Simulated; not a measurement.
# Thickness series of a ZrN/WSe2/HfN junction, part 2 of 6

Aim: the conductance of ZrN/WSe2/HfN junctions as the barrier thickens. The lower electrode is ZrN rock salt(111), the upper one HfN rock salt(111); the barrier is WSe2 2H layers (two layers in the relaxed core). In the first transport cell, after relaxation, the nearest pair of electrode and barrier is Zr–Se at 2.71 Å, along the normal, at the lower face and Hf–Se at 2.67 Å, along the normal, at the upper one. All share a net of side 3.253 Å, which strains the lower electrode by +0.0 %, the upper one by +1.6 % and the barrier by -1.4 %, against typed lattice constants near PBE's. The first steps treat the bulk electrodes alone.

PBE+D3(BJ) DFT, plane waves, PAW files (the session's first sound run).

So far: Set-up; Layer spacing of the electrode, electrode ZrN rock salt(111).

**3. The strained electrode, electrode HfN rock salt(111)**

System of this step: HfN. Symmetry: R-3m, No. 166, trigonal system. The conventional cell has a = 3.253 Å, b = 3.253 Å, c = 7.761 Å, α = 90.00°, β = 90.00°, γ = 120.00°. Nearest to Hf lie 6 N at 2.28 Å. Nearest to N lie 6 Hf at 2.28 Å. Farther neighbours and most contacts between anions are not listed.

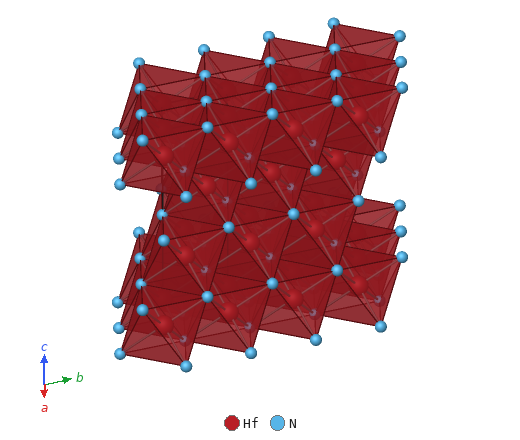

The cell of this step (hafnium red, nitrogen blue). 2×3×1 cells are drawn. Some periodic images of atoms are drawn too.

The electrode is held to the junction's net and relaxed along the normal; its spacing is used for the ideal lead layers.

The input, input.yaml:

```yaml
crystal:
  lattice:
    - [3.253, 0.0, 0.0]
    - [-1.6265, 2.8171806385, 0.0]
    - [0.0, 0.0, 7.7607901758]
  atoms:
    - { symbol: Hf, position: [0.0, 0.0, 0.0] }
    - { symbol: "N", position: [0.3333333333, 0.6666666667, 0.1666666667] }
    - { symbol: Hf, position: [0.6666666667, 0.3333333333, 0.3333333333] }
    - { symbol: "N", position: [0.0, 0.0, 0.5] }
    - { symbol: Hf, position: [0.3333333333, 0.6666666667, 0.6666666667] }
    - { symbol: "N", position: [0.6666666667, 0.3333333333, 0.8333333333] }
kpoints:
  mp_grid: { grid: [12, 12, 4] }
scf:
  occupations: { method: fermi_dirac, width: 0.1 }
  max_iter: 150
hamiltonian:
  xc: pbe
  dispersion: d3bj
relax:
  f_tol: 0.01
  max_steps: 40
  cell: { fix: [a, b, angles] }
```

Run with:

```
$ dft run input.yaml --threads 4 --pin off --max-ram 10240MiB --backend cpu --events-out ev --progress --plain --runs-dir out
```

Numbers of over 12 decimals in the logs are rounded to 6 here.

What it wrote:

```text
[...]
Crystal: 6 atoms, lattice volume = 71.122 Å³
Basis set: ecut = 420 eV, 1381 PW (Γ), exchange–correlation on 48×48×108 points (8 copies of the dense FFT grid, shifted against one another)
Bands: 56, of which v1, the nominal top of the filled ones, is band 47 counted from 1 (46 counted from 0)
Symmetry: 36 space group operations
[...]
k-points: 69 of 576
[...]
SCF iter   1: F=—  HF=-48328.330202 eV  |F-HF|=—  |Δ(HF+E_count)|=         —  Δρ=5.85e-3  dr2=3.03e-2  ethr=1.77e-3  ⟨swp⟩=4.9  Hψ=11611  notcnv=0  defer=1
[...]
SCF iter   7: F=-48328.322606 eV  HF=-48328.322606 eV  |F-HF|=6.37e-9  |Δ(HF+E_count)|=   5.75e-8  Δρ=4.81e-6  dr2=1.78e-8  ethr=1.08e-10  ⟨swp⟩=6.1  Hψ=17095  notcnv=0
SCF 1 converged in 7 iterations: F = -48328.322606 eV  dr2 = 1.78e-8
[...]
relax step   1: F+E_penalty+E_count = -48328.32260602 eV  Δ(F+E_penalty+E_count) = +0.000e0 eV  max|allowed force component| = 4.490e-27 eV/Å  Δτ_max = 0.0000 Å  P = -7.364 GPa  Ω = 71.122 Å³  fix = [a, b, alpha, beta, gamma]  reactions: a -9.455, b -9.455 GPa  (7 SCF iters, dr2 threshold 1.00e-7 eV, accepted)
Crystal: 6 atoms, lattice volume = 70.054 Å³
Basis set: ecut = 420 eV, 1369 PW (Γ), exchange–correlation on 48×48×108 points (8 copies of the dense FFT grid, shifted against one another)
[...]
SCF iter   7: F=-48328.325099 eV  HF=-48328.325099 eV  |F-HF|=9.50e-9  |Δ(HF+E_count)|=   7.60e-8  Δρ=5.00e-6  dr2=1.12e-8  ethr=2.26e-10  ⟨swp⟩=4.2  Hψ=13643  notcnv=0
SCF 2 converged in 7 iterations: F = -48328.325099 eV  dr2 = 1.12e-8
relax step   2: F+E_penalty+E_count = -48328.32509940 eV  Δ(F+E_penalty+E_count) = -2.493e-3 eV  max|allowed force component| = 1.114e-26 eV/Å  Δτ_max = 0.0000 Å  P = -3.493 GPa  Ω = 70.054 Å³  energy of the carried Pulay correction = +3.134e-3 eV  fix = [a, b, alpha, beta, gamma]  (7 SCF iters, dr2 threshold 6.00e-7 eV, rejected (line search))
Crystal: 6 atoms, lattice volume = 70.610 Å³
[...]
SCF iter   9: F=-48328.329322 eV  HF=-48328.329322 eV  |F-HF|=7.28e-12  |Δ(HF+E_count)|=  7.28e-12  Δρ=8.59e-8  dr2=3.61e-12  ethr=1.00e-12  ⟨swp⟩=4.9  Hψ=14677  notcnv=0
SCF 3 converged in 9 iterations: F = -48328.329322 eV  dr2 = 3.61e-12
relax step   3: F+E_penalty+E_count = -48328.32932221 eV  Δ(F+E_penalty+E_count) = -6.716e-3 eV  max|allowed force component| = 1.176e-28 eV/Å  Δτ_max = 0.0000 Å  P = -5.548 GPa  Ω = 70.610 Å³  energy of the carried Pulay correction = +1.495e-3 eV  fix = [a, b, alpha, beta, gamma]  reactions: a -8.288, b -8.288 GPa  (9 SCF iters, accepted)
[...]
relax step   4: F+E_penalty+E_count = -48328.32935640 eV  Δ(F+E_penalty+E_count) = -3.419e-5 eV  max|allowed force component| = 1.779e-27 eV/Å  Δτ_max = 0.0000 Å  P = -5.508 GPa  Ω = 70.600 Å³  energy of the carried Pulay correction = +1.527e-3 eV  fix = [a, b, alpha, beta, gamma]  reactions: a -8.263, b -8.263 GPa  (3 SCF iters, dr2 threshold 1.10e-8 eV, accepted)
[...]
SCF iter   6: F=-48328.327771 eV  HF=-48328.327771 eV  |F-HF|=1.46e-11  |Δ(HF+E_count)|=  7.28e-11  Δρ=1.22e-7  dr2=8.60e-12  ethr=1.00e-12  ⟨swp⟩=4.8  Hψ=15155  notcnv=0
SCF 5 converged in 6 iterations: F = -48328.327771 eV  dr2 = 8.60e-12
relax step   5: F+E_penalty+E_count = -48328.32777116 eV  Δ(F+E_penalty+E_count) = +1.585e-3 eV  max|allowed force component| = 7.620e-29 eV/Å  Δτ_max = 0.0000 Å  P = -5.533 GPa  Ω = 70.600 Å³  fix = [a, b, alpha, beta, gamma]  reactions: a -8.275, b -8.275 GPa  stress off target by 4.83e-2 GPa on what of the cell is left free  SCF on the basis re-selected at this cell (its energy is not comparable with the rows above)  (6 SCF iters)
[...]
SCF converged after 6 iterations
Free energy (F): -48328.327771 eV
[...]
Internal energy: -48328.270743 eV  (E = F + TS)
E sigma→0 (E₀):  -48328.299257 eV
Entropy (-TS):   -0.057028 eV (-9.505 meV/atom)
Fermi energy:    23.401362 eV
[...]
--- Stress (GPa, compression-positive) ---
       -8.274923       0.000000       0.000000
        0.000000      -8.274923      -0.000000
       -0.000000      -0.000000      -0.048346
  P = ⅓ Tr σ = -5.5327 GPa (-55.327 kbar)
--- Relaxed structure (4 steps of the walk, 3 accepted, 1 SCFs on fresh bases) ---
[...]
cell:  # Å, volume = 70.5995 Å³
    - [3.253000, 0, 0]
    - [-1.626500, 2.817181, 0]
    - [0, 0, 7.703765]
  atoms:
    - { symbol: Hf, position: [0, 0, 0] }
    - { symbol: N, position: [0.333333, 0.666667, 0.166667] }
    - { symbol: Hf, position: [0.666667, 0.333333, 0.333333] }
    - { symbol: N, position: [0, 0, 0.5] }
    - { symbol: Hf, position: [0.333333, 0.666667, 0.666667] }
    - { symbol: N, position: [0.666667, 0.333333, 0.833333] }
```

The job ended after 20 s (4 threads of Arm Neoverse V1, shared host; peak memory 0.62 GiB).

The steps of the relaxation:

```tsv
step	energy less that of the first step (eV)	largest force component (eV/Å)	pressure (GPa)	volume (Å³)
1	0.0000	0.0000	-7.36	71.12
2	-0.0025	0.0000	-3.49	70.05
3	-0.0067	0.0000	-5.55	70.61
4	-0.0068	0.0000	-5.51	70.60
5*	-0.0052	0.0000	-5.53	70.60
```

Relaxation steps marked * repeat the geometry before them on a plane-wave basis chosen anew for their cell, so energy and pressure can jump there. Relaxation step 2 was tried and not accepted.

The run keeps the 36 symmetry operations that it works with, so distortions that break them were not tested.

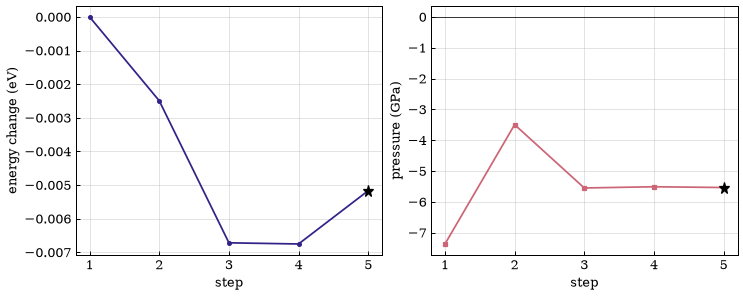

Energy and pressure along the relaxation. Stars mark steps on a basis chosen anew.

```tsv
conventional cell, symmetrised	before	after	change
a (Å)	3.253	3.253	-0.0 %
b (Å)	3.253	3.253	-0.0 %
c (Å)	7.761	7.704	-0.7 %
volume (Å³/atom)	11.85	11.77	-0.7 %
```

The relaxed structure:

```xyz
6
Lattice="3.2530 0.0000 0.0000 -1.6265 2.8172 0.0000 0.0000 0.0000 7.7038" Properties=species:S:1:pos:R:3 pbc="T T T"
Hf    0.0000    0.0000    0.0000
N     0.0000    1.8781    1.2840
Hf    1.6265    0.9391    2.5679
N     0.0000    0.0000    3.8519
Hf    0.0000    1.8781    5.1358
N     1.6265    0.9391    6.4198
```

Numbers from this step:

| Property | Result |
| --- | --- |
| free energy | -48328.3278 eV |
| Fermi energy | 23.40 eV |
| pressure | -5.533 GPa |

The cell shrank by 0.7 % in volume.

(Part 2 of 6 ends here.)

[Logs are printed without paths, hosts, clocks, repeated set-up lines and the standing remarks that a program may print on its own settings, such as how far it seeks lower states.]

[Hosts, paths, dates, database ids (printed as entryN), source tags and the programs' standing remarks are cut or masked in the printed files.]
